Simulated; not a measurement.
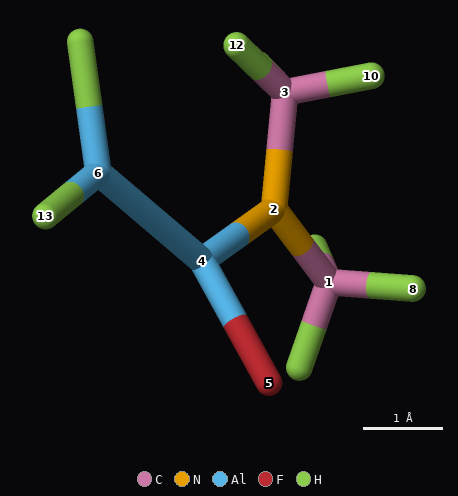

Fig. 1: The structure as given in the input (stick view, seen at a tilt; atoms are numbered from 1 in the order of the input). Sticks mark near contacts. Bond lengths as drawn: Al–Al 2.64 Å, Al–F 1.84 Å, Al–H 1.58 to 1.68 Å, Al–N 1.86 Å, C–H 1.10 to 1.16 Å and C–N 1.46 to 1.50 Å.

# Molecular dynamics, with input and output: C2H8Al2FN (part 1 of 4)

System: C2H8Al2FN.
Method: RKS PBE/6-31G.

It belongs to a series of runs on one base structure; here: dynamics from the last frame of an earlier run. Figures and captions count atoms from 1; the log counts them from 0 in places.

## Input
```yaml
crystal:
  periodic: [false, false, false]
  atoms:
    - { symbol: C, position_ang: [0.175258, -1.946835, -1.049771] }
    - { symbol: "N", position_ang: [0.292766, -0.688566, -0.316167] }
    - { symbol: C, position_ang: [1.410909, -0.442874, 0.647721] }
    - { symbol: Al, position_ang: [-1.081675, 0.557333, -0.408631] }
    - { symbol: F, position_ang: [-2.644422, -0.378697, -0.693835] }
    - { symbol: Al, position_ang: [-1.526165, 2.887437, 0.738719] }
    - { symbol: H, position_ang: [-0.473172, -1.979172, -1.998858] }
    - { symbol: H, position_ang: [-0.297531, -2.692216, -0.338857] }
    - { symbol: H, position_ang: [1.210279, -2.115495, -1.410744] }
    - { symbol: H, position_ang: [1.350563, -1.268056, 1.400983] }
    - { symbol: H, position_ang: [2.443851, -0.522119, 0.123421] }
    - { symbol: H, position_ang: [1.419642, 0.563436, 1.102157] }
    - { symbol: H, position_ang: [-2.751379, 3.888683, 0.756086] }
    - { symbol: H, position_ang: [-0.286876, 3.531766, 1.665705] }
basis:
  gaussian: { orbitals: "6-31G" }
hamiltonian:
  xc: pbe
md:
  timestep: 0.25
  n_steps: 250
  ensemble: nvt_nose_hoover
  temperature: 300.0
  initial_velocities: maxwell_boltzmann
  seed: 56609
  nose_hoover: { tau: 50.0, chain_length: 3 }
```

Run as:
```bash
dft run input.yaml --threads 2 --pin off --max-ram 3072MiB --backend cpu --events-out ev --progress --plain --runs-dir out
```

## Log
```
Engine: dft, aarch64-unknown-linux-gnu
Functional definition: PBE
  parameter kappa = 0.804
  parameter beta = 0.06672455060314922
  exchange = pbe_x(kappa = kappa, mu = beta*pi^2/3)
  correlation = pbe_c(beta = beta)
1084 factors; integrals over basis functions are off by at most 1.6e-4 eV
mean field evaluation 1: about -19575.5225 eV, gradient 7.3e1 eV
mean field evaluation 2: about -19437.5521 eV, gradient 2.2e2 eV
mean field evaluation 4: about -19587.0196 eV, gradient 2.4e1 eV
mean field evaluation 8: about -19588.2079 eV, gradient 3.2e-1 eV
mean field evaluation 16: about -19588.1973 eV, gradient 2.9e-4 eV
mean field -19588.19731869 eV, -719.8529741048 hartree, gradient 5.5e-5 eV, S^2 0.000000; 0 other end points of the search recorded, 0 dependent functions left out
the calculation of the forces begins
reference -19588.19737320 eV, -719.8529761080 hartree; 31, 31 occupied and 47, 47 virtual orbitals, 1084 factors
md step     0: t =     0.00 fs  T =   300.0 K  F+E_penalty+E_count = -19588.19731869 eV  E_kin = 0.465336 eV  conserved = -19587.73198269 eV  (28 SCF iters)
these checks for a lower state are left out or cut short: starts, cluster_reference, orbital_swaps, neighbouring_geometries, increment
1084 factors; integrals over basis functions are off by at most 1.6e-4 eV
mean field -19588.18580029 eV, -719.8525508114 hartree, gradient 1.5e-5 eV, S^2 0.000000; 0 other end points of the search recorded, 0 dependent functions left out
the calculation of the forces begins
reference -19588.18585482 eV, -719.8525528153 hartree; 31, 31 occupied and 47, 47 virtual orbitals, 1084 factors
md step     1: t =     0.25 fs  T =   292.6 K  F+E_penalty+E_count = -19588.18580029 eV  E_kin = 0.453832 eV  conserved = -19587.73196860 eV  (24 SCF iters)
[... from here on the SCF iterations and repeated set-up lines of each step are left out, up to the last step ...]
md step     2: t =     0.50 fs  T =   286.4 K  F+E_penalty+E_count = -19588.17627254 eV  E_kin = 0.444311 eV  conserved = -19587.73196191 eV  (24 SCF iters)
md step     3: t =     0.75 fs  T =   281.7 K  F+E_penalty+E_count = -19588.16886684 eV  E_kin = 0.436906 eV  conserved = -19587.73196269 eV  (23 SCF iters)
md step     4: t =     1.00 fs  T =   278.3 K  F+E_penalty+E_count = -19588.16359595 eV  E_kin = 0.431631 eV  conserved = -19587.73196993 eV  (24 SCF iters)
md step     5: t =     1.25 fs  T =   276.2 K  F+E_penalty+E_count = -19588.16035984 eV  E_kin = 0.428384 eV  conserved = -19587.73198507 eV  (24 SCF iters)
md step     6: t =     1.50 fs  T =   275.3 K  F+E_penalty+E_count = -19588.15894839 eV  E_kin = 0.426958 eV  conserved = -19587.73200618 eV  (24 SCF iters)
md step     7: t =     1.75 fs  T =   275.3 K  F+E_penalty+E_count = -19588.15906014 eV  E_kin = 0.427052 eV  conserved = -19587.73203175 eV  (24 SCF iters)
md step     8: t =     2.00 fs  T =   276.1 K  F+E_penalty+E_count = -19588.16032291 eV  E_kin = 0.428296 eV  conserved = -19587.73206023 eV  (24 SCF iters)
md step     9: t =     2.25 fs  T =   277.4 K  F+E_penalty+E_count = -19588.16232024 eV  E_kin = 0.430275 eV  conserved = -19587.73208948 eV  (25 SCF iters)
md step    10: t =     2.50 fs  T =   278.9 K  F+E_penalty+E_count = -19588.16462456 eV  E_kin = 0.432564 eV  conserved = -19587.73211750 eV  (25 SCF iters)
md step    11: t =     2.75 fs  T =   280.3 K  F+E_penalty+E_count = -19588.16683275 eV  E_kin = 0.434763 eV  conserved = -19587.73214168 eV  (25 SCF iters)
md step    12: t =     3.00 fs  T =   281.4 K  F+E_penalty+E_count = -19588.16860541 eV  E_kin = 0.436534 eV  conserved = -19587.73215946 eV  (28 SCF iters)
md step    13: t =     3.25 fs  T =   282.1 K  F+E_penalty+E_count = -19588.16970496 eV  E_kin = 0.437642 eV  conserved = -19587.73216877 eV  (28 SCF iters)
md step    14: t =     3.50 fs  T =   282.4 K  F+E_penalty+E_count = -19588.17002847 eV  E_kin = 0.437985 eV  conserved = -19587.73216775 eV  (27 SCF iters)
md step    15: t =     3.75 fs  T =   282.1 K  F+E_penalty+E_count = -19588.16963291 eV  E_kin = 0.437622 eV  conserved = -19587.73215581 eV  (26 SCF iters)
md step    16: t =     4.00 fs  T =   281.6 K  F+E_penalty+E_count = -19588.16874559 eV  E_kin = 0.436778 eV  conserved = -19587.73213341 eV  (27 SCF iters)
md step    17: t =     4.25 fs  T =   281.0 K  F+E_penalty+E_count = -19588.16775697 eV  E_kin = 0.435844 eV  conserved = -19587.73210183 eV  (24 SCF iters)
md step    18: t =     4.50 fs  T =   280.7 K  F+E_penalty+E_count = -19588.16719408 eV  E_kin = 0.435343 eV  conserved = -19587.73206367 eV  (24 SCF iters)
md step    19: t =     4.75 fs  T =   281.0 K  F+E_penalty+E_count = -19588.16767460 eV  E_kin = 0.435889 eV  conserved = -19587.73202426 eV  (24 SCF iters)
md step    20: t =     5.00 fs  T =   282.5 K  F+E_penalty+E_count = -19588.16983790 eV  E_kin = 0.438116 eV  conserved = -19587.73198757 eV  (24 SCF iters)
md step    21: t =     5.25 fs  T =   285.3 K  F+E_penalty+E_count = -19588.17427172 eV  E_kin = 0.442606 eV  conserved = -19587.73195896 eV  (24 SCF iters)
md step    22: t =     5.50 fs  T =   290.0 K  F+E_penalty+E_count = -19588.18143155 eV  E_kin = 0.449812 eV  conserved = -19587.73194276 eV  (30 SCF iters)
md step    23: t =     5.75 fs  T =   296.5 K  F+E_penalty+E_count = -19588.19157099 eV  E_kin = 0.459983 eV  conserved = -19587.73194238 eV  (24 SCF iters)
md step    24: t =     6.00 fs  T =   305.0 K  F+E_penalty+E_count = -19588.20469007 eV  E_kin = 0.473118 eV  conserved = -19587.73195933 eV  (23 SCF iters)
md step    25: t =     6.25 fs  T =   315.2 K  F+E_penalty+E_count = -19588.22051120 eV  E_kin = 0.488938 eV  conserved = -19587.73199294 eV  (25 SCF iters)
md step    26: t =     6.50 fs  T =   326.8 K  F+E_penalty+E_count = -19588.23848779 eV  E_kin = 0.506900 eV  conserved = -19587.73204105 eV  (25 SCF iters)
md step    27: t =     6.75 fs  T =   339.3 K  F+E_penalty+E_count = -19588.25784215 eV  E_kin = 0.526228 eV  conserved = -19587.73209923 eV  (25 SCF iters)
md step    28: t =     7.00 fs  T =   352.0 K  F+E_penalty+E_count = -19588.27763189 eV  E_kin = 0.545984 eV  conserved = -19587.73216253 eV  (25 SCF iters)
md step    29: t =     7.25 fs  T =   364.3 K  F+E_penalty+E_count = -19588.29683092 eV  E_kin = 0.565146 eV  conserved = -19587.73222489 eV  (25 SCF iters)
md step    30: t =     7.50 fs  T =   375.7 K  F+E_penalty+E_count = -19588.31441960 eV  E_kin = 0.582699 eV  conserved = -19587.73228093 eV  (25 SCF iters)
md step    31: t =     7.75 fs  T =   385.3 K  F+E_penalty+E_count = -19588.32946940 eV  E_kin = 0.597717 eV  conserved = -19587.73232613 eV  (25 SCF iters)
md step    32: t =     8.00 fs  T =   392.9 K  F+E_penalty+E_count = -19588.34121558 eV  E_kin = 0.609438 eV  conserved = -19587.73235743 eV  (25 SCF iters)
md step    33: t =     8.25 fs  T =   398.0 K  F+E_penalty+E_count = -19588.34911039 eV  E_kin = 0.617313 eV  conserved = -19587.73237277 eV  (25 SCF iters)
md step    34: t =     8.50 fs  T =   400.4 K  F+E_penalty+E_count = -19588.35285590 eV  E_kin = 0.621046 eV  conserved = -19587.73237161 eV  (25 SCF iters)
md step    35: t =     8.75 fs  T =   400.1 K  F+E_penalty+E_count = -19588.35241429 eV  E_kin = 0.620597 eV  conserved = -19587.73235467 eV  (28 SCF iters)
md step    36: t =     9.00 fs  T =   397.2 K  F+E_penalty+E_count = -19588.34799840 eV  E_kin = 0.616177 eV  conserved = -19587.73232367 eV  (25 SCF iters)
md step    37: t =     9.25 fs  T =   392.1 K  F+E_penalty+E_count = -19588.34004615 eV  E_kin = 0.608223 eV  conserved = -19587.73228118 eV  (25 SCF iters)
md step    38: t =     9.50 fs  T =   385.1 K  F+E_penalty+E_count = -19588.32918228 eV  E_kin = 0.597357 eV  conserved = -19587.73223013 eV  (25 SCF iters)
md step    39: t =     9.75 fs  T =   376.7 K  F+E_penalty+E_count = -19588.31617248 eV  E_kin = 0.584344 eV  conserved = -19587.73217368 eV  (25 SCF iters)
md step    40: t =    10.00 fs  T =   367.5 K  F+E_penalty+E_count = -19588.30187385 eV  E_kin = 0.570037 eV  conserved = -19587.73211516 eV  (25 SCF iters)
md step    41: t =    10.25 fs  T =   358.0 K  F+E_penalty+E_count = -19588.28718422 eV  E_kin = 0.555334 eV  conserved = -19587.73205746 eV  (25 SCF iters)
md step    42: t =    10.50 fs  T =   348.9 K  F+E_penalty+E_count = -19588.27299453 eV  E_kin = 0.541125 eV  conserved = -19587.73200319 eV  (25 SCF iters)
md step    43: t =    10.75 fs  T =   340.6 K  F+E_penalty+E_count = -19588.26014555 eV  E_kin = 0.528247 eV  conserved = -19587.73195488 eV  (25 SCF iters)
md step    44: t =    11.00 fs  T =   333.6 K  F+E_penalty+E_count = -19588.24938930 eV  E_kin = 0.517452 eV  conserved = -19587.73191433 eV  (25 SCF iters)
md step    45: t =    11.25 fs  T =   328.4 K  F+E_penalty+E_count = -19588.24135795 eV  E_kin = 0.509371 eV  conserved = -19587.73188302 eV  (25 SCF iters)
md step    46: t =    11.50 fs  T =   325.2 K  F+E_penalty+E_count = -19588.23653921 eV  E_kin = 0.504491 eV  conserved = -19587.73186205 eV  (27 SCF iters)
md step    47: t =    11.75 fs  T =   324.4 K  F+E_penalty+E_count = -19588.23525859 eV  E_kin = 0.503137 eV  conserved = -19587.73185213 eV  (25 SCF iters)
md step    48: t =    12.00 fs  T =   325.9 K  F+E_penalty+E_count = -19588.23766889 eV  E_kin = 0.505460 eV  conserved = -19587.73185331 eV  (25 SCF iters)
md step    49: t =    12.25 fs  T =   329.7 K  F+E_penalty+E_count = -19588.24374744 eV  E_kin = 0.511437 eV  conserved = -19587.73186538 eV  (25 SCF iters)
md step    50: t =    12.50 fs  T =   335.8 K  F+E_penalty+E_count = -19588.25330037 eV  E_kin = 0.520875 eV  conserved = -19587.73188765 eV  (24 SCF iters)
md step    51: t =    12.75 fs  T =   343.9 K  F+E_penalty+E_count = -19588.26597452 eV  E_kin = 0.533419 eV  conserved = -19587.73191887 eV  (25 SCF iters)
md step    52: t =    13.00 fs  T =   353.7 K  F+E_penalty+E_count = -19588.28127721 eV  E_kin = 0.548578 eV  conserved = -19587.73195710 eV  (24 SCF iters)
md step    53: t =    13.25 fs  T =   364.7 K  F+E_penalty+E_count = -19588.29860465 eV  E_kin = 0.565749 eV  conserved = -19587.73200067 eV  (25 SCF iters)
md step    54: t =    13.50 fs  T =   376.7 K  F+E_penalty+E_count = -19588.31727518 eV  E_kin = 0.584250 eV  conserved = -19587.73204668 eV  (25 SCF iters)
md step    55: t =    13.75 fs  T =   389.0 K  F+E_penalty+E_count = -19588.33657166 eV  E_kin = 0.603365 eV  conserved = -19587.73209240 eV  (25 SCF iters)
md step    56: t =    14.00 fs  T =   401.3 K  F+E_penalty+E_count = -19588.35578652 eV  E_kin = 0.622388 eV  conserved = -19587.73213502 eV  (25 SCF iters)
md step    57: t =    14.25 fs  T =   413.0 K  F+E_penalty+E_count = -19588.37426822 eV  E_kin = 0.640669 eV  conserved = -19587.73217116 eV  (25 SCF iters)
md step    58: t =    14.50 fs  T =   424.0 K  F+E_penalty+E_count = -19588.39146819 eV  E_kin = 0.657660 eV  conserved = -19587.73219878 eV  (25 SCF iters)
md step    59: t =    14.75 fs  T =   433.8 K  F+E_penalty+E_count = -19588.40697787 eV  E_kin = 0.672953 eV  conserved = -19587.73221567 eV  (27 SCF iters)
md step    60: t =    15.00 fs  T =   442.5 K  F+E_penalty+E_count = -19588.42055760 eV  E_kin = 0.686308 eV  conserved = -19587.73222100 eV  (28 SCF iters)
md step    61: t =    15.25 fs  T =   449.8 K  F+E_penalty+E_count = -19588.43214853 eV  E_kin = 0.697664 eV  conserved = -19587.73221521 eV  (27 SCF iters)
md step    62: t =    15.50 fs  T =   455.9 K  F+E_penalty+E_count = -19588.44186612 eV  E_kin = 0.707135 eV  conserved = -19587.73219997 eV  (26 SCF iters)
md step    63: t =    15.75 fs  T =   460.9 K  F+E_penalty+E_count = -19588.44997417 eV  E_kin = 0.714981 eV  conserved = -19587.73217800 eV  (26 SCF iters)
md step    64: t =    16.00 fs  T =   465.2 K  F+E_penalty+E_count = -19588.45684148 eV  E_kin = 0.721566 eV  conserved = -19587.73215298 eV  (27 SCF iters)
md step    65: t =    16.25 fs  T =   468.9 K  F+E_penalty+E_count = -19588.46288557 eV  E_kin = 0.727305 eV  conserved = -19587.73212877 eV  (24 SCF iters)
md step    66: t =    16.50 fs  T =   472.3 K  F+E_penalty+E_count = -19588.46851127 eV  E_kin = 0.732597 eV  conserved = -19587.73210880 eV  (23 SCF iters)
md step    67: t =    16.75 fs  T =   475.6 K  F+E_penalty+E_count = -19588.47405385 eV  E_kin = 0.737774 eV  conserved = -19587.73209627 eV  (23 SCF iters)
md step    68: t =    17.00 fs  T =   479.0 K  F+E_penalty+E_count = -19588.47973211 eV  E_kin = 0.743053 eV  conserved = -19587.73209275 eV  (28 SCF iters)
md step    69: t =    17.25 fs  T =   482.6 K  F+E_penalty+E_count = -19588.48562105 eV  E_kin = 0.748508 eV  conserved = -19587.73209851 eV  (23 SCF iters)
md step    70: t =    17.50 fs  T =   486.1 K  F+E_penalty+E_count = -19588.49164508 eV  E_kin = 0.754062 eV  conserved = -19587.73211304 eV  (23 SCF iters)
md step    71: t =    17.75 fs  T =   489.6 K  F+E_penalty+E_count = -19588.49758963 eV  E_kin = 0.759502 eV  conserved = -19587.73213469 eV  (23 SCF iters)
md step    72: t =    18.00 fs  T =   492.9 K  F+E_penalty+E_count = -19588.50312839 eV  E_kin = 0.764503 eV  conserved = -19587.73216077 eV  (27 SCF iters)
md step    73: t =    18.25 fs  T =   495.6 K  F+E_penalty+E_count = -19588.50786081 eV  E_kin = 0.768667 eV  conserved = -19587.73218889 eV  (27 SCF iters)
md step    74: t =    18.50 fs  T =   497.4 K  F+E_penalty+E_count = -19588.51135083 eV  E_kin = 0.771561 eV  conserved = -19587.73221647 eV  (26 SCF iters)
md step    75: t =    18.75 fs  T =   498.2 K  F+E_penalty+E_count = -19588.51316529 eV  E_kin = 0.772753 eV  conserved = -19587.73224198 eV  (27 SCF iters)
md step    76: t =    19.00 fs  T =   497.6 K  F+E_penalty+E_count = -19588.51290492 eV  E_kin = 0.771847 eV  conserved = -19587.73226352 eV  (27 SCF iters)
md step    77: t =    19.25 fs  T =   495.5 K  F+E_penalty+E_count = -19588.51023209 eV  E_kin = 0.768510 eV  conserved = -19587.73227988 eV  (27 SCF iters)
md step    78: t =    19.50 fs  T =   491.6 K  F+E_penalty+E_count = -19588.50489201 eV  E_kin = 0.762489 eV  conserved = -19587.73229026 eV  (26 SCF iters)
md step    79: t =    19.75 fs  T =   485.9 K  F+E_penalty+E_count = -19588.49672997 eV  E_kin = 0.753634 eV  conserved = -19587.73229405 eV  (27 SCF iters)
md step    80: t =    20.00 fs  T =   478.3 K  F+E_penalty+E_count = -19588.48570460 eV  E_kin = 0.741908 eV  conserved = -19587.73228997 eV  (28 SCF iters)
md step    81: t =    20.25 fs  T =   469.0 K  F+E_penalty+E_count = -19588.47190106 eV  E_kin = 0.727400 eV  conserved = -19587.73227792 eV  (27 SCF iters)
md step    82: t =    20.50 fs  T =   457.9 K  F+E_penalty+E_count = -19588.45553732 eV  E_kin = 0.710335 eV  conserved = -19587.73225768 eV  (28 SCF iters)
md step    83: t =    20.75 fs  T =   445.5 K  F+E_penalty+E_count = -19588.43696752 eV  E_kin = 0.691070 eV  conserved = -19587.73222911 eV  (28 SCF iters)
md step    84: t =    21.00 fs  T =   432.0 K  F+E_penalty+E_count = -19588.41667964 eV  E_kin = 0.670098 eV  conserved = -19587.73219280 eV  (27 SCF iters)
md step    85: t =    21.25 fs  T =   417.8 K  F+E_penalty+E_count = -19588.39528556 eV  E_kin = 0.648033 eV  conserved = -19587.73214990 eV  (28 SCF iters)
md step    86: t =    21.50 fs  T =   403.3 K  F+E_penalty+E_count = -19588.37350330 eV  E_kin = 0.625595 eV  conserved = -19587.73210163 eV  (25 SCF iters)
md step    87: t =    21.75 fs  T =   389.1 K  F+E_penalty+E_count = -19588.35213298 eV  E_kin = 0.603585 eV  conserved = -19587.73205012 eV  (24 SCF iters)
md step    88: t =    22.00 fs  T =   375.8 K  F+E_penalty+E_count = -19588.33202424 eV  E_kin = 0.582852 eV  conserved = -19587.73199766 eV  (25 SCF iters)
md step    89: t =    22.25 fs  T =   363.8 K  F+E_penalty+E_count = -19588.31403854 eV  E_kin = 0.564253 eV  conserved = -19587.73194680 eV  (25 SCF iters)
md step    90: t =    22.50 fs  T =   353.7 K  F+E_penalty+E_count = -19588.29900727 eV  E_kin = 0.548616 eV  conserved = -19587.73190070 eV  (27 SCF iters)
md step    91: t =    22.75 fs  T =   346.0 K  F+E_penalty+E_count = -19588.28768558 eV  E_kin = 0.536692 eV  conserved = -19587.73186173 eV  (25 SCF iters)
md step    92: t =    23.00 fs  T =   341.1 K  F+E_penalty+E_count = -19588.28070914 eV  E_kin = 0.529109 eV  conserved = -19587.73183274 eV  (25 SCF iters)
md step    93: t =    23.25 fs  T =   339.3 K  F+E_penalty+E_count = -19588.27855133 eV  E_kin = 0.526334 eV  conserved = -19587.73181602 eV  (25 SCF iters)
md step    94: t =    23.50 fs  T =   340.8 K  F+E_penalty+E_count = -19588.28148757 eV  E_kin = 0.528634 eV  conserved = -19587.73181325 eV  (24 SCF iters)
md step    95: t =    23.75 fs  T =   345.6 K  F+E_penalty+E_count = -19588.28956926 eV  E_kin = 0.536053 eV  conserved = -19587.73182566 eV  (24 SCF iters)
md step    96: t =    24.00 fs  T =   353.5 K  F+E_penalty+E_count = -19588.30260866 eV  E_kin = 0.548398 eV  conserved = -19587.73185309 eV  (23 SCF iters)
md step    97: t =    24.25 fs  T =   364.4 K  F+E_penalty+E_count = -19588.32018018 eV  E_kin = 0.565235 eV  conserved = -19587.73189466 eV  (24 SCF iters)
md step    98: t =    24.50 fs  T =   377.7 K  F+E_penalty+E_count = -19588.34163634 eV  E_kin = 0.585914 eV  conserved = -19587.73194826 eV  (23 SCF iters)
md step    99: t =    24.75 fs  T =   393.0 K  F+E_penalty+E_count = -19588.36614085 eV  E_kin = 0.609595 eV  conserved = -19587.73201094 eV  (23 SCF iters)
md step   100: t =    25.00 fs  T =   409.6 K  F+E_penalty+E_count = -19588.39271603 eV  E_kin = 0.635298 eV  conserved = -19587.73207890 eV  (24 SCF iters)
md step   101: t =    25.25 fs  T =   426.8 K  F+E_penalty+E_count = -19588.42030265 eV  E_kin = 0.661964 eV  conserved = -19587.73214784 eV  (26 SCF iters)
md step   102: t =    25.50 fs  T =   443.9 K  F+E_penalty+E_count = -19588.44782705 eV  E_kin = 0.688521 eV  conserved = -19587.73221301 eV  (27 SCF iters)
md step   103: t =    25.75 fs  T =   460.3 K  F+E_penalty+E_count = -19588.47427185 eV  E_kin = 0.713951 eV  conserved = -19587.73227085 eV  (26 SCF iters)
md step   104: t =    26.00 fs  T =   475.4 K  F+E_penalty+E_count = -19588.49873859 eV  E_kin = 0.737359 eV  conserved = -19587.73231684 eV  (26 SCF iters)
md step   105: t =    26.25 fs  T =   488.7 K  F+E_penalty+E_count = -19588.52050583 eV  E_kin = 0.758027 eV  conserved = -19587.73234966 eV  (26 SCF iters)
md step   106: t =    26.50 fs  T =   499.9 K  F+E_penalty+E_count = -19588.53906223 eV  E_kin = 0.775445 eV  conserved = -19587.73236737 eV  (27 SCF iters)
md step   107: t =    26.75 fs  T =   508.9 K  F+E_penalty+E_count = -19588.55412590 eV  E_kin = 0.789332 eV  conserved = -19587.73237123 eV  (27 SCF iters)
md step   108: t =    27.00 fs  T =   515.5 K  F+E_penalty+E_count = -19588.56563338 eV  E_kin = 0.799626 eV  conserved = -19587.73236261 eV  (26 SCF iters)
md step   109: t =    27.25 fs  T =   519.9 K  F+E_penalty+E_count = -19588.57371116 eV  E_kin = 0.806455 eV  conserved = -19587.73234483 eV  (27 SCF iters)
md step   110: t =    27.50 fs  T =   522.3 K  F+E_penalty+E_count = -19588.57862612 eV  E_kin = 0.810086 eV  conserved = -19587.73232181 eV  (27 SCF iters)
md step   111: t =    27.75 fs  T =   522.8 K  F+E_penalty+E_count = -19588.58072610 eV  E_kin = 0.810866 eV  conserved = -19587.73229722 eV  (27 SCF iters)
md step   112: t =    28.00 fs  T =   521.7 K  F+E_penalty+E_count = -19588.58038065 eV  E_kin = 0.809166 eV  conserved = -19587.73227468 eV  (28 SCF iters)
md step   113: t =    28.25 fs  T =   519.2 K  F+E_penalty+E_count = -19588.57792889 eV  E_kin = 0.805327 eV  conserved = -19587.73225640 eV  (27 SCF iters)
md step   114: t =    28.50 fs  T =   515.5 K  F+E_penalty+E_count = -19588.57364496 eV  E_kin = 0.799627 eV  conserved = -19587.73224298 eV  (27 SCF iters)
md step   115: t =    28.75 fs  T =   510.8 K  F+E_penalty+E_count = -19588.56772514 eV  E_kin = 0.792265 eV  conserved = -19587.73223442 eV  (27 SCF iters)
md step   116: t =    29.00 fs  T =   505.0 K  F+E_penalty+E_count = -19588.56029337 eV  E_kin = 0.783371 eV  conserved = -19587.73222907 eV  (26 SCF iters)
```

Cost: the PBE/6-31G dynamics run behind this (14 atoms in its input) took 18 min of wall time on 2 threads of Arm Neoverse N1, with a peak memory of 0.14 GiB. The host was shared, so the time is rough. The program was a development build.
